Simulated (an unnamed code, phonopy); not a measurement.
# BiN (hypothetical): pressure against volume, fitted and tested on a withheld row

System: BiN (hypothetical), 1 Bi and 1 N in the cell, space group Fm-3m. From the study “BiN (hypothetical, Fm-3m): phonons against volume”.

Method: DFT PBEsol, scalar-relativistic, plane waves, PAW (unnamed code). Settings shared by all rows: cutoff 420 eV, Gaussian occupations. Imaginary modes appear at V/V0 = 0.97, 0.985, 1, 1.015, 1.03 and 1.05, so too few stable volumes remain for a free-energy fit.

Computed values, one withheld:

| volume (Å³/atom) | pressure (GPa) |
| --- | --- |
| 15.912 | 4.50 |
| 16.158 | ? |
| 16.404 | 0.00 |
| 16.65 | -1.98 |
| 16.896 | -3.81 |
| 17.224 | -6.01 |

What pressure should the row at volume = 16.158 Å³/atom hold? Fit a suitable law to the other rows.

**Law.** The bulk modulus is B = −dP/d ln V, and it changes with volume, so the pressure is fitted as a parabola in u = ln(V/16.65). In symbols, P = c0 + c1 u + c2 u², with pressure in GPa.

**Fit.** Least squares on 5 rows gives c0 = -1.984, c1 = -129.112 and c2 = 306.136.

| volume (Å³/atom) | u | computed | fit | computed − fit |
| --- | --- | --- | --- | --- |
| 15.912 | -0.045337 | 4.50 | 4.499 | 0.001 |
| 16.404 | -0.014885 | 0.00 | 0.006 | -0.006 |
| 16.65 | 0 | -1.98 | -1.984 | 0.004 |
| 16.896 | 0.014667 | -3.81 | -3.812 | 0.002 |
| 17.224 | 0.033894 | -6.01 | -6.008 | -0.002 |

At V = 16.65, where u = 0, the slope gives B = −dP/d ln V = 129 GPa. The fit crosses zero pressure at u = -0.0148, V = 16.4 Å³/atom.

**Prediction.** At volume = 16.158 Å³/atom, u = -0.029995, so the law predicts 2.164 GPa. The computed value is 2.15 GPa, 0.014 below the prediction (0.7 % of it). The row lies between fitted rows, so this is an interpolation. The miss is 4.2 times the rms residual of the fit, 0.003.

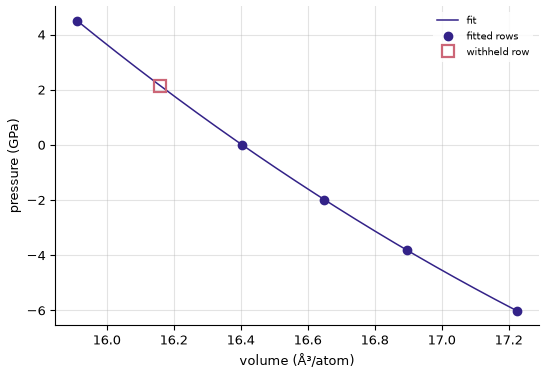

The rows, the fitted law and the withheld row.

Wall times in the study that this comes from, which may hold more runs than are used here (unnamed code, PBEsol, BiN, 2 atoms, cutoff 420 eV), all on 4 threads of Intel Xeon 6975P-C (Granite Rapids), shared host:

| run | k-mesh | q-mesh | runs | wall time |
| --- | --- | --- | --- | --- |
| SCF | 6×6×6 | – | 1 | 0.6 s |
| cell relaxation | 6×6×6 | – | 1 | 3.6 s |
| cell relaxation | 10×10×10 | – | 1 | 3.7 s |
| cell relaxation | 12×12×12 | – | 2 | 2.9 to 4.4 s each |
| DFPT phonons | 12×12×12 | 4×4×4 | 6 | 2.7 to 3.8 min each |
| SCF | 12×12×12 | – | 5 | 0.71 to 1 s each |

[Hosts, paths, dates, database ids (printed as entryN), source tags and the programs' standing remarks are cut or masked in the printed files.]

[A step with changed settings may run another functional than the one named; its input shows which.]
